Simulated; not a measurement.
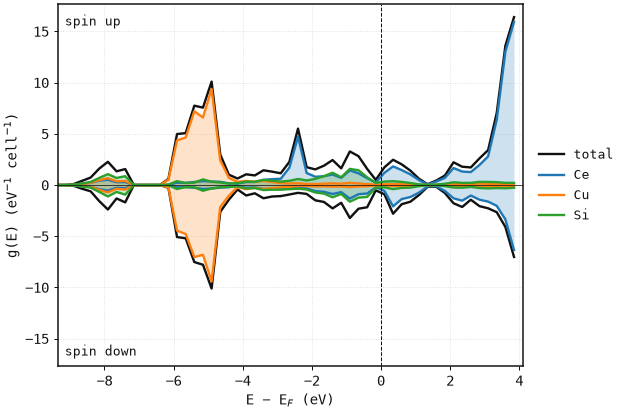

Density of states. Energies are counted from the Fermi level. The partial curves are projected on Löwdin-orthogonalised atomic shells. Spin-down states are drawn negative.

System: CeCuSi, space group P1 (No. 1), 6 atoms in the cell, a distorted cell.

Space group P1 (No. 1). a = 4.096 Å, b = 4.127 Å, c = 7.987 Å, α = 88.92°, β = 85.88°, γ = 61.03°
```csv
atom,site,symmetry,x,y,z
Cu,1a,1,0.6962,0.6648,0.2452
Cu,1a,1,0.3964,0.3049,0.7300
Si,1a,1,0.7145,0.5525,0.7408
Si,1a,1,0.3550,0.3079,0.2408
Ce,1a,1,0.0079,0.0277,0.9843
Ce,1a,1,0.0554,0.9968,0.5131
```

DFT with PBE, PAW plane waves, Ueff = 5.74 eV on Ce f; Ueff = 5.72 eV on Cu d, spin-polarised, 5×5×3 k mesh.

Metal or insulator, and how many states lie at the Fermi level?

It is a metal. The density of states at the Fermi level isn't well fixed here: it changes fast, and within 0.3 eV it runs from 1 to 4.7 per eV and cell.

What do the unequal spin channels mean for the moment?

The two spin channels differ: the cell has a net moment of 2.1 μB, with spin up in the majority.

The run may have settled in a state above the lowest, so this need not be the ground state. The cell is at 14 GPa in this functional.

The run behind this (6 atoms in its input) needed 1.9 min on one thread (processor not recorded). The program was a development build.
